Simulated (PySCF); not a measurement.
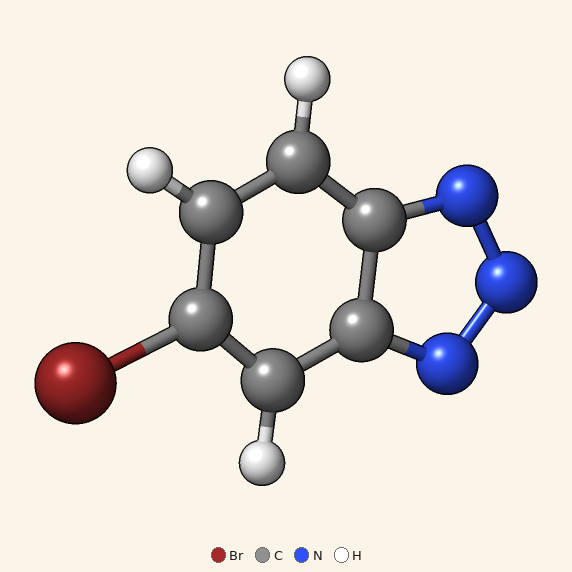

The species has charge −1 and is a spin singlet. The geometry was computed by an optimisation with GFN2-xTB. No frequency run is at hand to confirm it as a minimum. Method: CAM-B3LYP/def2-SVPD, gas phase (PySCF 2.14.0).

> What is the HOMO energy (Kohn–Sham orbital)?

−3.49 eV.

> What is the mean static polarisability?

119.0 bohr³.

The geometry is semi-empirical. Around Br such bond lengths and angles can be off by a tenth of an ångström or more and by several degrees, and values that hang on the shape move with them.

Cost: the TDDFT CAM-B3LYP/def2-SVPD run behind this (13 atoms in its input) took 64 s of wall time on one thread of Arm Neoverse V2, with a peak memory of 1.2 GiB. The host was shared, so the time is rough.
